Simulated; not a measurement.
# Magnetoresistance across the layers: Pt(100) / 2 Fe(100) / 1 Pt(100) / 2 Fe(100) / Pt(100)

Wanted: ballistic GMR of Pt(100) / 2 Fe(100) / 1 Pt(100) / 2 Fe(100) / Pt(100) and its neighbours in thickness.

Calculated with an electronic-structure code; plane-wave DFT, PBE, PAW files, collinear spin; ballistic transport by layer matching (Landauer), zero bias; PAW set soft_1.

In doubt: warnings of the run leave room for a lower electronic state, so energies may not be the lowest and differences between runs may mislead.

## (1) Set-up

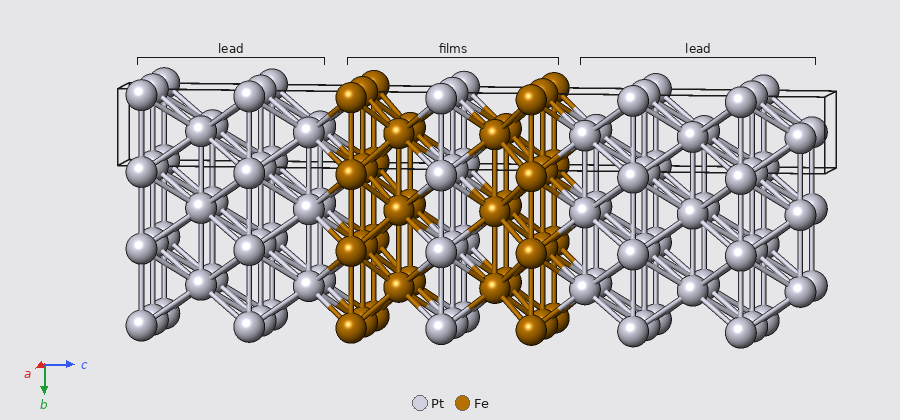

The starting structure, seen from the side, with the c axis across the page (platinum light grey, iron orange). 2×3×1 cells are drawn. Some periodic images of atoms are drawn too.

The cell holds 14 atoms: 10 Pt and 4 Fe. Cell: a = 2.773 Å, b = 2.773 Å, c = 25.735 Å, α = 90.0°, β = 90.0°, γ = 90.0°. It derives from Pt and Fe. Regions: lead, 9 atoms (9 Pt); films, 5 atoms (4 Fe and 1 Pt). The structure is stacked along c, and the current runs across the ab planes.

## (2) Parallel, 1-layer spacer

Two magnetic films with parallel starting moments sit in the lead. A narrow smearing and a dense mesh are used since the coupling energy is a small difference of large numbers. Energies from -0.27 to 0.27 eV in steps of 0.036 eV cover the slope of the Fermi function at 300 K, so the program can form a conductance.

Contents of input.yaml:

```yaml
crystal:
  lattice:
    - [2.7731313745, 0.0, 0.0]
    - [0.0, 2.7731313745, 0.0]
    - [0.0, 0.0, 25.7345479708]
  atoms:
    - { symbol: Pt, position: [0.0, 0.0, 0.0380985903] }
    - { symbol: Pt, position: [0.5, 0.5, 0.1142957709] }
    - { symbol: Pt, position: [0.0, 0.0, 0.1904929516] }
    - { symbol: Pt, position: [0.5, 0.5, 0.2666901322] }
    - { symbol: Fe, position: [0.0, 0.0, 0.3345422467], spin: 3.0 }
    - { symbol: Fe, position: [0.5, 0.5, 0.3940492952], spin: 3.0 }
    - { symbol: Pt, position: [0.0, 0.0, 0.4619014097] }
    - { symbol: Fe, position: [0.5, 0.5, 0.5297535242], spin: 3.0 }
    - { symbol: Fe, position: [0.0, 0.0, 0.5892605727], spin: 3.0 }
    - { symbol: Pt, position: [0.5, 0.5, 0.6571126872] }
    - { symbol: Pt, position: [0.0, 0.0, 0.7333098678] }
    - { symbol: Pt, position: [0.5, 0.5, 0.8095070484] }
    - { symbol: Pt, position: [0.0, 0.0, 0.8857042291] }
    - { symbol: Pt, position: [0.5, 0.5, 0.9619014097] }
magnetization:
  spin_polarized: true
kpoints:
  mp_grid: { grid: [15, 15, 1] }
hamiltonian:
  xc: pbe
  pseudopotentials: { kind: paw, paw: { folder: soft_1 } }
scf:
  occupations: { method: fermi_dirac, width: 0.05 }
output:
  transmission:
    leads: [[0, 1]]
    kmesh: [22, 22]
    e_range: [-0.27, 0.27]
    de: 0.036
  write_potential: true
  write_density: true
  volumetric_format: npy
```

Started as:

```bash
> dft run input.yaml --threads 8 --pin off --max-ram 15360MiB --backend cpu --events-out ev --progress --plain --runs-dir out
```

Numbers of over 12 decimals in the logs are rounded to 6 here.

The program printed:

```text
Engine: dft, x86_64-unknown-linux-gnu
Pseudopotentials: kind: paw
Pseudopotential: Pt, paw, valence charge 18, recommended cutoff 420 eV (normal), soft_1/Pt.paw
Pseudopotential: Fe, paw, valence charge 16, recommended cutoff 420 eV (normal), soft_1/Fe.paw
Functional definition: PBE
  parameter kappa = 0.804
  parameter beta = 0.066725
  exchange = pbe_x(kappa = kappa, mu = beta*pi^2/3)
  correlation = pbe_c(beta = beta)
Crystal: 14 atoms, lattice volume = 197.905 Å³
Basis set: ecut = 420 eV, 3939 PW (Γ)
Bands: 154, of which v1, the nominal top of the filled ones, is band 122 counted from 1 (121 counted from 0)
Symmetry: 16 space group operations
Space group: P4/mmm (ITA 123), of the structure as read, at distance tolerance 5.8e-5 Å
Magnetic group: BNS 123.339 (UNI 999), of the structure as read, at distance tolerance 5.8e-5 Å
k-points: 36 of 225
Non-local potential: Pt, projectors of the file, l = 0: 3, l = 1: 2, l = 2: 2, l = 3: 1
Non-local potential: Fe, projectors of the file, l = 0: 3, l = 1: 2, l = 2: 3, l = 3: 1
PAW form: soft (Blöchl's): semilocal exchange-correlation on the pseudo side does not see the compensation charge
PAW one-centre angular grid: Pt, 590 points (default); XC on 64 Gauss nodes
PAW one-centre angular grid: Fe, 590 points (default); XC on 64 Gauss nodes
Initial density: superposition of atomic densities (chi_scale 0.1, normalization cell)
Starting moments: Σ|m| = 12 μB on 4 of 14 sites
Initial wavefunctions: pseudopotential atomic-orbital guess
Functional: x = pbe(κ = 0.804, μ = 0.219515), c = pbe(β = 0.066725)
SCF iter   1: F=—  HF=-143171.445307 eV  |F-HF|=—  |Δ(HF+E_count)|=         —  Δρ=7.56e-2 (↑5.69e-2 ↓7.56e-2)  dr2=5.12e2  dr2_m=1.46e0  M=9.075 μB ∫|m|=9.496 μB  β_m=0.30  ethr=3.10e-3  ⟨swp⟩=4.8  Hψ=34112  notcnv=0  defer=474
Mixer restart at iter 1: flushing history
preconditioner: auto → Kerker (q_TF=auto, 2.825 Å⁻¹)  [metal: Δε(μ)=0.003 eV  Ē_g=8.418 eV  σ=0.050 eV  W_gap=0.01  n_scr=74 (ndim 8)  ℏωp=30.3 eV  f_vac=0.000  D(μ)=18.81/eV (n_scr^D=232)]
spin=Collinear: Kerker preconditioning applied to the charge; magnetization (m = ρ↑ − ρ↓) channel mixes plain (no charge-response kernel on spin).
SCF iter   2: F=—  HF=-143171.237647 eV  |F-HF|=—  |Δ(HF+E_count)|=   2.08e-1  Δρ=4.47e-2 (↑3.41e-2 ↓4.47e-2)  dr2=1.95e2  dr2_m=4.03e-1  M=9.592 μB ∫|m|=10.124 μB  β_m=0.50  ethr=3.10e-3  ⟨swp⟩=2.1  Hψ=16699  notcnv=0  defer=1139
SCF iter   3: F=—  HF=-143170.174556 eV  |F-HF|=—  |Δ(HF+E_count)|=    1.06e0  Δρ=2.53e-2 (↑2.53e-2 ↓1.79e-2)  dr2=1.35e2  dr2_m=1.52e-1  M=10.676 μB ∫|m|=11.209 μB  β_m=0.46  ethr=3.10e-3  ⟨swp⟩=2.1  Hψ=17754  notcnv=0  defer=1205
SCF iter   4: F=—  HF=-143169.558265 eV  |F-HF|=—  |Δ(HF+E_count)|=   6.16e-1  Δρ=1.73e-2 (↑1.73e-2 ↓1.30e-2)  dr2=2.03e1  dr2_m=2.56e-1  M=11.082 μB ∫|m|=11.667 μB  β_m=0.62  ethr=3.10e-3  ⟨swp⟩=1.9  Hψ=13368  notcnv=0  defer=1230
SCF iter   5: F=—  HF=-143169.655904 eV  |F-HF|=—  |Δ(HF+E_count)|=   9.76e-2  Δρ=2.48e-2 (↑1.95e-2 ↓2.48e-2)  dr2=2.01e1  dr2_m=1.55e-1  M=12.169 μB ∫|m|=12.659 μB  β_m=0.49  ethr=3.10e-3  ⟨swp⟩=2.0  Hψ=11860  notcnv=0  defer=1247
SCF iter   6: F=—  HF=-143169.475444 eV  |F-HF|=—  |Δ(HF+E_count)|=   1.80e-1  Δρ=8.98e-3 (↑4.10e-3 ↓8.98e-3)  dr2=5.45e-1  dr2_m=6.28e-2  M=12.239 μB ∫|m|=12.751 μB  β_m=0.74  ethr=3.10e-3  ⟨swp⟩=2.0  Hψ=13509  notcnv=0  defer=1265
SCF iter   7: F=—  HF=-143169.512720 eV  |F-HF|=—  |Δ(HF+E_count)|=   3.73e-2  Δρ=5.68e-3 (↑4.09e-3 ↓5.68e-3)  dr2=1.55e0  dr2_m=4.45e-3  M=12.419 μB ∫|m|=12.891 μB  β_m=0.74  ethr=2.23e-4  ⟨swp⟩=2.0  Hψ=11875  notcnv=0  defer=1266
SCF iter   8: F=—  HF=-143169.472256 eV  |F-HF|=—  |Δ(HF+E_count)|=   4.05e-2  Δρ=3.25e-3 (↑1.91e-3 ↓3.25e-3)  dr2=8.83e-2  dr2_m=2.61e-3  M=12.380 μB ∫|m|=12.856 μB  β_m=0.64  ethr=2.23e-4  ⟨swp⟩=2.0  Hψ=13146  notcnv=0  defer=1265
SCF iter   9: F=—  HF=-143169.482093 eV  |F-HF|=—  |Δ(HF+E_count)|=         —  Δρ=9.12e-4 (↑4.81e-4 ↓9.12e-4)  dr2=6.29e-3  dr2_m=5.81e-4  M=12.393 μB ∫|m|=12.863 μB  β_m=0.64  ethr=3.62e-5  ⟨swp⟩=2.1  Hψ=14130  notcnv=0  defer=1246
[...]
SCF iter  11: F=—  HF=-143169.483375 eV  |F-HF|=—  |Δ(HF+E_count)|=   1.41e-5  Δρ=2.62e-4 (↑9.94e-5 ↓2.62e-4)  dr2=5.48e-4  dr2_m=3.91e-5  M=12.433 μB ∫|m|=12.907 μB  β_m=0.91  ethr=1.29e-6  ⟨swp⟩=1.4  Hψ=11300  notcnv=0  defer=1246
SCF iter  12: F=—  HF=-143169.483447 eV  |F-HF|=—  |Δ(HF+E_count)|=   7.22e-5  Δρ=8.45e-5 (↑5.76e-5 ↓8.45e-5)  dr2=1.25e-4  dr2_m=1.41e-6  M=12.435 μB ∫|m|=12.910 μB  β_m=0.78  ethr=2.25e-7  ⟨swp⟩=2.0  Hψ=13241  notcnv=0  defer=1246
SCF iter  13: F=—  HF=-143169.483444 eV  |F-HF|=—  |Δ(HF+E_count)|=   2.64e-6  Δρ=4.08e-5 (↑4.08e-5 ↓3.19e-5)  dr2=3.90e-5  dr2_m=3.67e-7  M=12.438 μB ∫|m|=12.912 μB  β_m=0.70  ethr=5.11e-8  ⟨swp⟩=2.0  Hψ=13117  notcnv=0  defer=1246
SCF iter  14: F=—  HF=-143169.483445 eV  |F-HF|=—  |Δ(HF+E_count)|=   4.19e-7  Δρ=3.05e-5 (↑2.52e-5 ↓3.05e-5)  dr2=4.12e-5  dr2_m=1.62e-7  M=12.438 μB ∫|m|=12.913 μB  β_m=0.81  ethr=1.60e-8  ⟨swp⟩=1.0  Hψ=11088  notcnv=0  defer=1246
SCF iter  15: F=—  HF=-143169.483445 eV  |F-HF|=—  |Δ(HF+E_count)|=   4.61e-8  Δρ=2.62e-5 (↑1.52e-5 ↓2.62e-5)  dr2=1.60e-5  dr2_m=1.40e-7  M=12.438 μB ∫|m|=12.913 μB  β_m=0.66  ethr=1.60e-8  ⟨swp⟩=1.0  Hψ=11088  notcnv=0  defer=1246
SCF iter  16: F=—  HF=-143169.483444 eV  |F-HF|=—  |Δ(HF+E_count)|=   4.35e-7  Δρ=1.26e-5 (↑6.60e-6 ↓1.26e-5)  dr2=1.76e-6  dr2_m=3.96e-8  M=12.438 μB ∫|m|=12.913 μB  β_m=0.57  ethr=6.55e-9  ⟨swp⟩=1.4  Hψ=11181  notcnv=0  defer=1246
SCF iter  17: F=—  HF=-143169.483444 eV  |F-HF|=—  |Δ(HF+E_count)|=   9.81e-9  Δρ=3.05e-6 (↑1.97e-6 ↓3.05e-6)  dr2=5.40e-8  dr2_m=4.60e-9  M=12.438 μB ∫|m|=12.913 μB  β_m=0.78  ethr=7.21e-10  ⟨swp⟩=2.0  Hψ=13262  notcnv=0  defer=1246
SCF iter  18: F=—  HF=-143169.483444 eV  |F-HF|=—  |Δ(HF+E_count)|=   1.97e-8  Δρ=1.54e-6 (↑1.54e-6 ↓8.23e-7)  dr2=2.40e-8  dr2_m=1.15e-9  M=12.438 μB ∫|m|=12.913 μB  β_m=0.83  ethr=2.21e-11  ⟨swp⟩=2.0  Hψ=15687  notcnv=0  defer=1246
SCF iter  19: F=—  HF=-143169.483444 eV  |F-HF|=—  |Δ(HF+E_count)|=   4.39e-9  Δρ=3.31e-6 (↑1.19e-6 ↓3.31e-6)  dr2=1.88e-7  dr2_m=2.74e-9  M=12.438 μB ∫|m|=12.913 μB  β_m=0.91  ethr=9.85e-12  ⟨swp⟩=1.0  Hψ=11088  notcnv=0  defer=1246
SCF iter  20: F=-143169.483444 eV  HF=-143169.483444 eV  |F-HF|=2.84e-8  |Δ(HF+E_count)|=   2.18e-9  Δρ=9.00e-7 (↑3.77e-7 ↓9.00e-7)  dr2=2.85e-8  dr2_m=1.88e-10  M=12.438 μB ∫|m|=12.913 μB  ethr=9.85e-12  ⟨swp⟩=8.0  Hψ=39865  notcnv=0
SCF 1 converged in 20 iterations: F = -143169.483444 eV  dr2 = 2.85e-8
  greatest PAW one-centre occupation: 1.001 electrons in one spin orbital (limit 2), on the Fe atom at site 7 (counted from 0), in its partial waves of l = 1
WARN: an SCF from antiferromagnetic starting moments (0.00, 0.00, 0.00, 0.00, -3.00, -3.00, 0.00, 3.00, 3.00, 0.00, 0.00, 0.00, 0.00, 0.00 Bohr magnetons, atom by atom) was not made, by what the run has read of turns of its moments that order reads lower: the deck asks for what bars it, or types moments that do (magnetization.spin_polarized, in the input reference, names some of the keys), or the run goes by scf.lower_state_search: light, the default, which as a rule tries one only behind a close that has lost an order of both signs, or on which an open d or half-filled 4f shell of a PAW file has lost a moment that was set nearer to Hund's than to what is left; [rest of the remark cut]
transmission: 675 of 6708 steps passed
transmission: 1345 of 6708 steps passed
[...]
transmission: 6708 of 6708 steps passed
SCF converged after 20 iterations
Magnetization: 12.4381 μB (128.2191 up, 115.7809 down)
Absolute magnetization: 12.9148 μB (∫|ρ↑−ρ↓|, with the PAW one-centre terms)
Spin contamination: 0.6548 ħ² per cell (⟨S²⟩ above its minimum at these occupations)
Per-site moments (μB) at R_I (Å): [(0.010575, 1.143917), (0.031802, 1.143917), (0.073889, 1.143917), (0.313338, 1.083089), (2.791624, 1.026311), (2.791075, 1.026311), (0.440798, 1.083089), (2.791075, 1.026311), (2.791624, 1.026311), (0.313338, 1.083089), (0.073889, 1.143917), (0.031802, 1.143917), (0.010575, 1.143917), (0.014676, 1.143917)]
Free energy (F): -143169.483444 eV
Harris-Foulkes:  -143169.483444 eV  (|F-HF|=2.84e-8)
Internal energy: -143169.315231 eV  (E = F + TS)
E sigma→0 (E₀):  -143169.399338 eV
Entropy (-TS):   -0.168213 eV (-12.015 meV/atom)
Fermi energy:    22.186586 eV
--- Per-component energies (eV) ---
  E_band       = -2149.001944
  E_kinetic    = 7289.941168
  E_local      = -24111.422285  (includes V_loc(G=0)·N_el)
  E_nonlocal   = 3204.341880
  E_hartree    = 9617.475487
  E_xc         = -2767.745650
  E_vxc        = -3285.016959  (∫ρ·V_xc dr)
  E_paw        = -100370.615348  (= ΣΔE_a)
  E_vpaw       = -4481.813946  (= ΣTr[D̂ρ^β])
  E_aug_tail   = 0.006745  (compensation charges beyond the density's cutoff)
  E_ewald      = -36031.297229
  E_smearing   = -0.168213  (= −TS)
  E_closure    = 0.000000  (closes the sum)
  Σ components = -143169.483444   (vs F -143169.483444, Δ=0.00e0)
--- Band table (eV; the first three rows and the last of 72) ---
  k-point 0 ↑: bands = [... 118 lower, 21.1341, 21.1341, 21.1710, 21.2290, 21.2290, 21.2648, 21.3236, 21.4772, ... 28 higher]
  k-point 1 ↑: bands = [... 118 lower, 20.9194, 20.9481, 20.9618, 20.9727, 21.3038, 21.3269, 21.3585, 21.3597, ... 28 higher]
  k-point 2 ↑: bands = [... 118 lower, 20.6285, 20.6899, 21.0264, 21.0520, 21.0933, 21.1384, 21.1722, 21.5157, ... 28 higher]
  k-point 35 ↓: bands = [... 118 lower, 23.6944, 23.7183, 23.8398, 23.8598, 23.8618, 23.9526, 24.1185, 24.1375, ... 28 higher]
--- Transmission ---
  basis      : 69 plane waves across, 43 finite elements along
  points     : 78, standing for a mesh of 22 x 22
  filling    : by the input's occupations and mesh, since the crystals that have channels conduct as metals do. If one of these is a semiconductor, that mesh has misplaced its level
  energies   : 16 from -0.270000 to 0.270000 eV about the Fermi level, 0.036000 eV apart; the leads are filled to 0.000000 eV, and channels, transmission and decay are at 0.018000 eV
  crystal 0  : Pt1, at the sites [0, 1], period 1.9609 Å, over 17.65 Å; its Hamiltonian steps by up to 10.4 meV
    offset         : up to 0.0000 Å between an atom of the period and one for which it stands
    filled         : 17.7 meV over the level at which it is neutral
    channels       : 1.935950e0 up, 1.969008e0 down
    conductance    : 2.0607e15 S/m² at 300 K; may be off by some 0.0 % by where its bands' edges are placed, 7.5 % from the k-mesh, 3.5 % from the distance to neutral
    slowest decay  : 0.0068 /Å at (0.4545, 0.0909)
  junction   : crystal 0 to crystal 0, -0.70 to 23.08 Å
    transmission   : 6.627435e-1 up, 4.740393e-1 down
    conductance    : 5.7106e14 S/m² at 300 K (5.9172e14 on every other point, 5.7300e14 on every other energy)
    error estimate : 0.3 % from the energy spacing and 0.5 % from band edges of the leads and from resonances (wavevectors taken as independent; lower de), 6.3 % from the k-mesh, 81.4 % from the steps of its leads' Hamiltonians or their offsets (lay more layers), 0.8 % from the distance to neutral
    resistance     : 1.2387e-3 Ω µm² beyond half of each lead's own
```

The job ended after 2.7 min (8 threads of Intel Xeon at 2.70GHz, shared host; peak memory 2.4 GiB; 14 min of CPU time).

This step gave:

```yaml
free_energy: -143169.4834 eV
energy_at_zero_smearing: -143169.3993 eV
fermi_energy: 22.19 eV
total_moment: 12.44 μB
absolute_moment: 12.91 μB
cell_area: 7.690 Å²
step_of_the_lead_s_hamiltonian: 10.4 meV
ballistic_conductance_of_the_lead: 2.06e15 S/m²
estimated_errors_of_the_lead_s_conductance: 0, 7.5, 3.5 % (band edges, k-mesh, distance from neutral)
conductance_of_the_lead_as_this_run_defines_it: 2.045 G₀
conductance_of_the_junction: 5.71e14 S/m²
conductance_of_the_junction: 0.5668 G₀
estimated_errors_of_the_junction_s_conductance: 0.3, 0.5, 6.3, 81.4, 0.8 % (energy step, band edges, k-mesh, leads' steps, distance from neutral)
area_resistance_that_the_stack_adds_contact_term_taken_off_spin_by_spin: 1.239 fΩ m²
```

Per spin. Table of transmission, zone mean by energy, zero at the Fermi level:

| energy (eV) | T up | T down |
| --- | --- | --- |
| -0.270 | 0.841 | 0.536 |
| -0.234 | 0.804 | 0.549 |
| -0.198 | 0.793 | 0.556 |
| -0.162 | 0.768 | 0.493 |
| -0.126 | 0.753 | 0.485 |
| -0.090 | 0.745 | 0.449 |
| -0.054 | 0.687 | 0.482 |
| -0.018 | 0.678 | 0.455 |
| 0.018 | 0.663 | 0.474 |
| 0.054 | 0.654 | 0.462 |
| 0.090 | 0.658 | 0.420 |
| 0.126 | 0.652 | 0.372 |
| 0.162 | 0.649 | 0.350 |
| 0.198 | 0.650 | 0.332 |
| 0.234 | 0.672 | 0.327 |
| 0.270 | 0.681 | 0.350 |

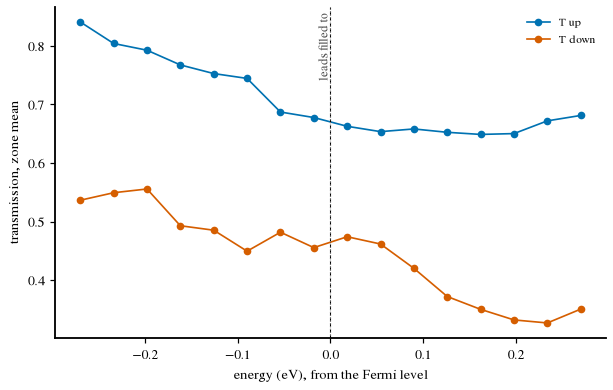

Transmission, zone mean, plotted against energy.

Per spin. The open channels, zone mean by energy, zero at the Fermi level:

| energy (eV) | lead up | lead down |
| --- | --- | --- |
| -0.270 | 2.46 | 2.43 |
| -0.234 | 2.42 | 2.45 |
| -0.198 | 2.47 | 2.47 |
| -0.162 | 2.52 | 2.49 |
| -0.126 | 2.33 | 2.40 |
| -0.090 | 2.27 | 2.28 |
| -0.054 | 2.27 | 2.34 |
| -0.018 | 2.07 | 2.24 |
| 0.018 | 1.94 | 1.97 |
| 0.054 | 1.78 | 1.87 |
| 0.090 | 1.68 | 1.68 |
| 0.126 | 1.54 | 1.53 |
| 0.162 | 1.46 | 1.42 |
| 0.198 | 1.31 | 1.34 |
| 0.234 | 1.23 | 1.29 |
| 0.270 | 1.26 | 1.23 |

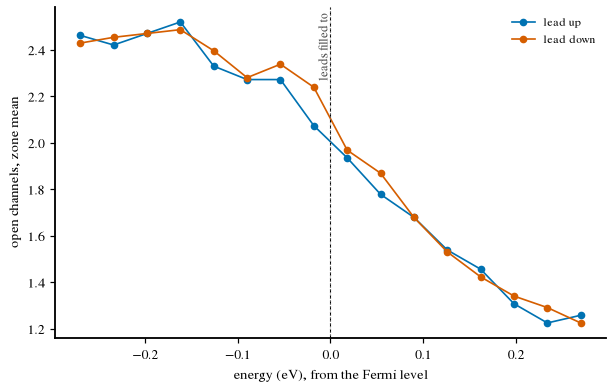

Open channels, zone mean, plotted against energy.

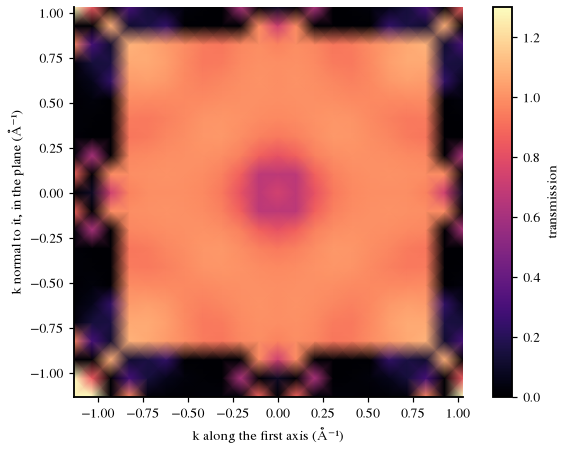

Transmission over k1 and k2. At -0.0180 eV from the Fermi level (the log's summary may quote the solved energy on the other side of it), spin up.

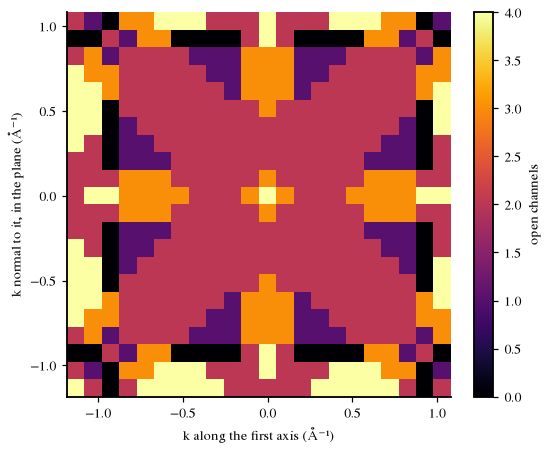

Open channels over k1 and k2. At -0.0180 eV from the Fermi level (the log's summary may quote the solved energy on the other side of it), spin up.

The lead's potential steps by 10 meV from period to period, small in itself. The program estimates the junction's conductance to 6.3 % from the k-mesh, 0.8 % from the leads' distance from neutral and 81 % from their steps; more lead layers would test the latter.

By hand: 1/G − 1/G_lead = 1/0.5711 − 1/2.061 = 1.27 fΩ m² with G in 10¹⁵ S/m².

(Part 1 of 3 ends here.)

[Logs are printed without paths, hosts, clocks, repeated set-up lines and the standing remarks that a program may print on its own settings, such as how far it seeks lower states.]

[Hosts, paths, dates, database ids (printed as entryN), source tags and the programs' standing remarks are cut or masked in the printed files.]
